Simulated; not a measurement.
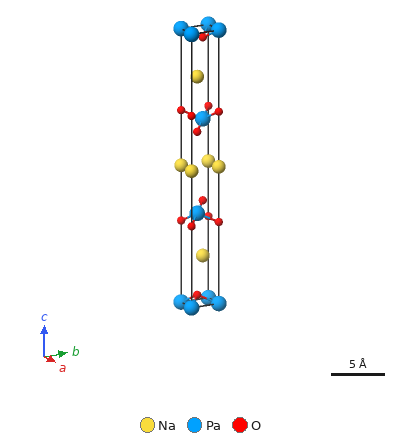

The structure (ball-and-stick view of the cell 3 times as large as that of the calculation, set on its symmetry axes, seen slightly off an axis).

# Run report: NaPaO₂, single-point calculation (part 1 of 2)

The run: single-point calculation of NaPaO₂ (4 atoms in the cell). Method and program: DFT, PBE, plane waves, PAW, Ueff = 3 eV on Pa f, spin-polarised.

The structure was built on a prototype by a generator; it need not be a known phase.

## Input
```yaml
crystal:
  lattice:
    - [1.843907240395, 1.064580341603, 8.7615832511]
    - [-1.843907240395, 1.064580341603, 8.7615832511]
    - [0.0, -2.129160683206, 8.7615832511]
  atoms:
    - { symbol: Na, position: [0.5, 0.5, 0.5] }
    - { symbol: Pa, position: [0.0, 0.0, 0.0], spin: 2.0 }
    - { symbol: O, position: [0.2981583868, 0.2981583868, 0.2981583868] }
    - { symbol: O, position: [0.7018416132, 0.7018416132, 0.7018416132] }
basis:
  ecutwfc: 420
  ecutrho_ratio: 4
kpoints:
  mp_grid: { grid: [8, 8, 8] }
hamiltonian:
  xc: pbe
  hubbard: { sites: [{ species: Pa, l: f, u_eff: 3.0 }] }
scf:
  occupations: { method: gaussian, width: 0.05 }
output:
  forces: true
  stress: true
  write_density: true
  write_potential: true
  elf: true
  volumetric_format: npy
magnetization:
  spin_polarized: true
```

Run on 2 threads of Intel Xeon @ 2.50GHz (Skylake/Cascade Lake), 16 GiB of memory available, shared host.

Launch command:
```bash
dft run input.yaml --threads 2 --pin off --max-ram 3072MiB --backend cpu --events-out ev --progress --plain --runs-dir out
```

## Output
```
basis.fft_grid_basis auto: the FFT boxes are laid along the combinations [[1, -1, 0], [0, 1, 0], [0, -1, 1]] of the cell's own vectors, 3.688, 9.017 and 3.688 Å long. The dense box has 25×64×25 points. Along the cell's own vectors, as sized, it would have 64×64×64, 6.55 times as many. Of the 12 symmetry operations that the crystal satisfies within crystal.symmetry.tolerance (time reversal apart; of a slab, those that keep its plane) the dense box along the cell's own vectors carries 12, and the one as laid loses 8 of those. basis.fft_grid_basis: typed keeps the cell's own vectors: state it where this run's energies or levels are differenced outside the engine with another run's, or held beside a run that keeps those vectors. Those combinations have planes normal to reciprocal vector 3, as the cell's own vectors have. Each planar average written beside output.write_density, output.write_potential has a row for each plane of the box: 25. The volumetric files lie along those combinations, not along the cell's own vectors: a cube or XSF file states them, and fields.json those of NumPy files.
Na: projections on atomic orbitals take those of the free atom [He] 2s2 2p6 3s1, of charge +0.00 (hamiltonian.pseudopotentials.projection_atoms); the dataset's partial waves leave at most 1.8e-8 of an orbital's norm unspanned inside its sphere
Pa: projections on atomic orbitals take those of the free atom [Xe 4f14 5d10] 5f2 6s2 6p6 6d1 7s2, of charge +0.00 (hamiltonian.pseudopotentials.projection_atoms); the dataset's partial waves leave at most 6.5e-5 of an orbital's norm unspanned inside its sphere
O: projections on atomic orbitals take those of the free atom [He] 2s2 2p4, of charge +0.00 (hamiltonian.pseudopotentials.projection_atoms); the dataset's partial waves leave at most 1.9e-8 of an orbital's norm unspanned inside its sphere
band count auto-derived: 27, from the close of a first SCF at 22 (N_el = 34.0; filled up to band 17; 22 by the electrons, moments and atoms)
Engine: dft, x86_64-unknown-linux-gnu
Pseudopotentials: kind: paw
Pseudopotential: Na, paw, valence charge 9, recommended cutoff 420 eV (normal), Na.paw
Pseudopotential: Pa, paw, valence charge 13, recommended cutoff 420 eV (normal), Pa.paw
Pseudopotential: O, paw, valence charge 6, recommended cutoff 420 eV (normal), O.paw
Functional definition: PBE
  parameter kappa = 0.804
  parameter beta = 0.06672455060314922
  exchange = pbe_x(kappa = kappa, mu = beta*pi^2/3)
  correlation = pbe_c(beta = beta)
Crystal: 4 atoms, lattice volume = 103.193 Å³
Basis set: ecut = 420 eV, 2045 PW (Γ), FFT grids on a1−a2, a2, −a2+a3, exchange–correlation on 50×128×50 points (8 copies of the dense FFT grid, shifted against one another)
Bands: 22, of which v1, the nominal top of the filled ones, is band 17 counted from 1 (16 counted from 0)
Symmetry: 12 space group operations
Space group: R-3m (ITA 166), of the structure as read, at distance tolerance 4.7e-5 Å
Magnetic group: BNS 166.97 (UNI 1327), of the structure as read, at distance tolerance 4.7e-5 Å
k-points: 65 of 512
Non-local potential: Na, projectors of the file, l = 0: 3, l = 1: 2, l = 2: 1
Non-local potential: Pa, projectors of the file, l = 0: 3, l = 1: 2, l = 2: 2, l = 3: 3
Non-local potential: O, projectors of the file, l = 0: 2, l = 1: 2, l = 2: 1
PAW form: soft (Blöchl's): semilocal exchange-correlation on the pseudo side does not see the compensation charge
PAW one-centre angular grid: Na, 110 points (default); XC on 64 Gauss nodes
PAW one-centre angular grid: Pa, 590 points (default); XC on 64 Gauss nodes
PAW one-centre angular grid: O, 110 points (default); XC on 64 Gauss nodes
Initial density: superposition of atomic densities (chi_scale 0.1, normalization cell, long waves kept whole (reshape's long-wave potential 1.36 eV rms))
Starting moments: Σ|m| = 2 μB on 1 of 4 sites
Initial wavefunctions: pseudopotential atomic-orbital guess
Functional: x = pbe(κ = 0.804, μ = 0.2195149727645171), c = pbe(β = 0.06672455060314922)
SCF iter   1: F=—  HF=-16275.241417 eV  |F-HF|=—  |Δ(HF+E_count)|=         —  Δρ=4.96e-2 (↑4.96e-2 ↓3.15e-2)  dr2=2.10e1  dr2_m=5.81e-1  M=0.028 μB ∫|m|=0.415 μB  β_m=0.30  ethr=3.10e-3  ⟨swp⟩=5.6  Hψ=11576  notcnv=0
preconditioner: auto → Kerker (q_TF=auto, 2.267 Å⁻¹)  [metal: Δε(μ)=0.005 eV  Ē_g=5.272 eV  σ=0.050 eV  W_gap=0.05  n_scr=24 (ndim 8)  ℏωp=13.7 eV  f_vac=0.004  D(μ)=1.83/eV (n_scr^D=4)]
spin=Collinear: Kerker preconditioning applied to the charge; magnetization (m = ρ↑ − ρ↓) channel mixes plain (no charge-response kernel on spin).
SCF iter   2: F=—  HF=-16274.206830 eV  |F-HF|=—  |Δ(HF+E_count)|=    1.03e0  Δρ=3.60e-2 (↑3.60e-2 ↓2.22e-2)  dr2=1.73e1  dr2_m=2.96e-1  M=0.040 μB ∫|m|=0.356 μB  β_m=0.30  ethr=3.10e-3  ⟨swp⟩=2.7  Hψ=6433  notcnv=0  defer=119
SCF iter   3: F=—  HF=-16273.223193 eV  |F-HF|=—  |Δ(HF+E_count)|=   9.84e-1  Δρ=8.55e-2 (↑8.55e-2 ↓2.33e-2)  dr2=1.92e1  dr2_m=1.13e0  M=1.722 μB ∫|m|=2.011 μB  β_m=1.00  ethr=3.10e-3  ⟨swp⟩=4.2  Hψ=8941  notcnv=0  defer=117
SCF iter   4: F=—  HF=-16272.027666 eV  |F-HF|=—  |Δ(HF+E_count)|=    1.20e0  Δρ=2.62e-2 (↑2.62e-2 ↓2.21e-2)  dr2=5.44e0  dr2_m=4.43e-1  M=0.402 μB ∫|m|=0.706 μB  β_m=0.30  ethr=3.10e-3  ⟨swp⟩=3.2  Hψ=7403  notcnv=0  defer=78
SCF iter   5: F=—  HF=-16271.497676 eV  |F-HF|=—  |Δ(HF+E_count)|=   5.30e-1  Δρ=3.19e-2 (↑3.19e-2 ↓6.70e-3)  dr2=3.67e0  dr2_m=2.54e-1  M=0.507 μB ∫|m|=0.696 μB  β_m=0.30  ethr=3.10e-3  ⟨swp⟩=3.6  Hψ=7307  notcnv=0  defer=71
SCF iter   6: F=—  HF=-16271.396500 eV  |F-HF|=—  |Δ(HF+E_count)|=   1.01e-1  Δρ=1.09e-2 (↑1.09e-2 ↓4.27e-3)  dr2=3.39e-1  dr2_m=2.74e-2  M=0.832 μB ∫|m|=0.980 μB  β_m=0.30  ethr=3.10e-3  ⟨swp⟩=2.3  Hψ=4394  notcnv=0  defer=65
SCF iter   7: F=—  HF=-16271.613243 eV  |F-HF|=—  |Δ(HF+E_count)|=   2.17e-1  Δρ=1.04e-2 (↑1.04e-2 ↓4.06e-3)  dr2=7.62e-2  dr2_m=4.09e-2  M=1.021 μB ∫|m|=1.168 μB  β_m=1.00  ethr=9.96e-4  ⟨swp⟩=2.7  Hψ=3798  notcnv=0  defer=67
SCF iter   8: F=—  HF=-16271.902354 eV  |F-HF|=—  |Δ(HF+E_count)|=   2.89e-1  Δρ=2.27e-3 (↑2.27e-3 ↓1.32e-3)  dr2=4.77e-2  dr2_m=1.49e-3  M=1.027 μB ∫|m|=1.167 μB  β_m=1.00  ethr=2.24e-4  ⟨swp⟩=3.1  Hψ=6150  notcnv=0  defer=86
SCF iter   9: F=—  HF=-16272.054733 eV  |F-HF|=—  |Δ(HF+E_count)|=   1.52e-1  Δρ=1.75e-3 (↑1.75e-3 ↓1.17e-3)  dr2=3.53e-2  dr2_m=2.33e-4  M=1.025 μB ∫|m|=1.163 μB  β_m=0.30  ethr=1.40e-4  ⟨swp⟩=2.7  Hψ=3601  notcnv=0  defer=90
Mixer restart at iter 9: flushing history
spin-set hold released at iteration 9 (site moments contracting): the magnetisation degrees of freedom join the quasi-Newton model from the next iteration; the mixer history was flushed
SCF iter  10: F=—  HF=-16272.136108 eV  |F-HF|=—  |Δ(HF+E_count)|=   8.14e-2  Δρ=1.39e-3 (↑1.39e-3 ↓8.73e-4)  dr2=2.73e-2  dr2_m=1.80e-4  M=1.025 μB ∫|m|=1.160 μB  β_m=0.65  ethr=1.04e-4  ⟨swp⟩=2.4  Hψ=3872  notcnv=0  defer=91
SCF iter  11: F=—  HF=-16272.216575 eV  |F-HF|=—  |Δ(HF+E_count)|=   8.05e-2  Δρ=7.62e-4 (↑5.56e-4 ↓7.62e-4)  dr2=1.06e-2  dr2_m=2.56e-5  M=1.023 μB ∫|m|=1.147 μB  β_m=0.72  ethr=8.02e-5  ⟨swp⟩=4.1  Hψ=5446  notcnv=0  defer=91
SCF iter  12: F=—  HF=-16272.215648 eV  |F-HF|=—  |Δ(HF+E_count)|=   9.27e-4  Δρ=5.84e-4 (↑5.84e-4 ↓4.66e-4)  dr2=7.64e-3  dr2_m=6.95e-6  M=1.022 μB ∫|m|=1.144 μB  β_m=0.80  ethr=3.12e-5  ⟨swp⟩=1.6  Hψ=3896  notcnv=0  defer=89
SCF iter  13: F=—  HF=-16272.213505 eV  |F-HF|=—  |Δ(HF+E_count)|=   2.14e-3  Δρ=3.56e-4 (↑3.56e-4 ↓2.09e-4)  dr2=1.71e-3  dr2_m=1.15e-5  M=1.021 μB ∫|m|=1.139 μB  β_m=0.82  ethr=2.25e-5  ⟨swp⟩=2.5  Hψ=4182  notcnv=0  defer=89
SCF iter  14: F=—  HF=-16272.212989 eV  |F-HF|=—  |Δ(HF+E_count)|=   5.16e-4  Δρ=1.70e-4 (↑1.70e-4 ↓1.14e-4)  dr2=1.90e-4  dr2_m=7.06e-6  M=1.020 μB ∫|m|=1.138 μB  β_m=0.91  ethr=5.02e-6  ⟨swp⟩=2.3  Hψ=3661  notcnv=0  defer=89
SCF iter  15: F=—  HF=-16272.213020 eV  |F-HF|=—  |Δ(HF+E_count)|=   3.08e-5  Δρ=6.13e-5 (↑5.84e-5 ↓6.13e-5)  dr2=1.88e-5  dr2_m=3.38e-7  M=1.020 μB ∫|m|=1.140 μB  β_m=0.96  ethr=5.59e-7  ⟨swp⟩=2.3  Hψ=4047  notcnv=0  defer=89
SCF iter  16: F=—  HF=-16272.213036 eV  |F-HF|=—  |Δ(HF+E_count)|=   1.59e-5  Δρ=2.97e-5 (↑2.97e-5 ↓2.66e-5)  dr2=4.66e-6  dr2_m=3.29e-8  M=1.020 μB ∫|m|=1.140 μB  β_m=0.97  ethr=5.53e-8  ⟨swp⟩=2.0  Hψ=5236  notcnv=0  defer=89
SCF iter  17: F=—  HF=-16272.213039 eV  |F-HF|=—  |Δ(HF+E_count)|=   2.89e-6  Δρ=9.38e-6 (↑9.38e-6 ↓7.38e-6)  dr2=5.07e-7  dr2_m=2.47e-8  M=1.020 μB ∫|m|=1.140 μB  β_m=0.99  ethr=1.37e-8  ⟨swp⟩=2.0  Hψ=4993  notcnv=0  defer=89
SCF iter  18: F=—  HF=-16272.213039 eV  |F-HF|=—  |Δ(HF+E_count)|=   2.83e-7  Δρ=4.07e-6 (↑3.36e-6 ↓4.07e-6)  dr2=1.28e-7  dr2_m=1.22e-9  M=1.020 μB ∫|m|=1.140 μB  β_m=0.99  ethr=1.49e-9  ⟨swp⟩=2.0  Hψ=3642  notcnv=0  defer=89
SCF iter  19: F=-16272.213039 eV  HF=-16272.213039 eV  |F-HF|=2.64e-9  |Δ(HF+E_count)|=   5.59e-8  Δρ=1.61e-6 (↑1.61e-6 ↓1.42e-6)  dr2=1.74e-8  dr2_m=3.54e-10  M=1.020 μB ∫|m|=1.140 μB  ethr=2.94e-10  ⟨swp⟩=9.2  Hψ=14635  notcnv=0
SCF 1, on 22 bands, converged in 19 iterations: F = -16272.213039 eV; the run's SCF on all bands comes behind
  greatest PAW one-centre occupation: 0.999 electrons in one spin orbital (limit 2), on the Na atom at site 0 (counted from 0), in its partial waves of l = 0
The result of the SCF on 22 bands, without a stress, told ahead of the SCF on all bands, whose result is the run's:
SCF converged after 19 iterations
Magnetization: 1.0199 μB (17.5099 up, 16.4901 down)
Absolute magnetization: 1.1221 μB (∫|ρ↑−ρ↓|, with the PAW one-centre terms)
Spin contamination: 0.0059 ħ² per cell (⟨S²⟩ above its minimum at these occupations)
Per-site moments (μB) at R_I (Å): [(0.0065062942266968585, 1.521223473326051), (0.7994381900888787, 0.9575106026845231), (-0.0210914981933277, 0.9575106026845231), (-0.02109149819332762, 0.9575106026845236)]
Free energy (F): -16272.213039 eV
Harris-Foulkes:  -16272.213039 eV  (|F-HF|=2.64e-9)
Internal energy: -16272.211979 eV  (E = F + TS)
E sigma→0 (E₀):  -16272.212509 eV
Entropy (-TS):   -0.001060 eV (-0.265 meV/atom)
Fermi energy:    6.573221 eV
--- Per-component energies (eV) ---
  E_band       = -379.458742
  E_kinetic    = 717.525720
  E_local      = -3971.926668  (includes V_loc(G=0)·N_el)
  E_nonlocal   = 406.422795
  E_hartree    = 1549.872615
  E_xc         = -419.642129
  E_vxc        = -413.710132  (∫ρ·V_xc dr)
  E_hubbard    = 1.065212  (on-site DFT+U / exact-exchange correction)
  E_vhub       = -0.491909  (the Hubbard potential's part of the band-sum identity)
  E_paw        = -13042.967045  (= ΣΔE_a)
  E_vpaw       = -217.030784  (= ΣTr[D̂ρ^β])
  E_aug_tail   = 0.004785  (compensation charges beyond the density's cutoff)
  E_ewald      = -1512.567265
  E_smearing   = -0.001060  (= −TS)
  E_closure    = -0.000000  (closes the sum)
  Σ components = -16272.213039   (vs F -16272.213039, Δ=0.00e0)
--- Forces (eV/Å), atoms counted from 1 ---
  atom   1  Na    -0.00000000    -0.00000000    -0.00000000
  atom   2  Pa    -0.00000000     0.00000000     0.00000000
  atom   3  O     -0.00000000     0.00000000    -0.00214637
  atom   4  O      0.00000000    -0.00000000     0.00214637
  max |Σ_I F_I| component: 4.63e-18 eV/Å
--- Band table (eV; the first three rows and the last of 130) ---
```

Time and hardware: the run behind this (4 atoms in its input) took 28 s of wall time on 2 threads of Intel Xeon Platinum 8259CL (Skylake/Cascade Lake). The machine was shared, so the time is rough. The program was a development build.
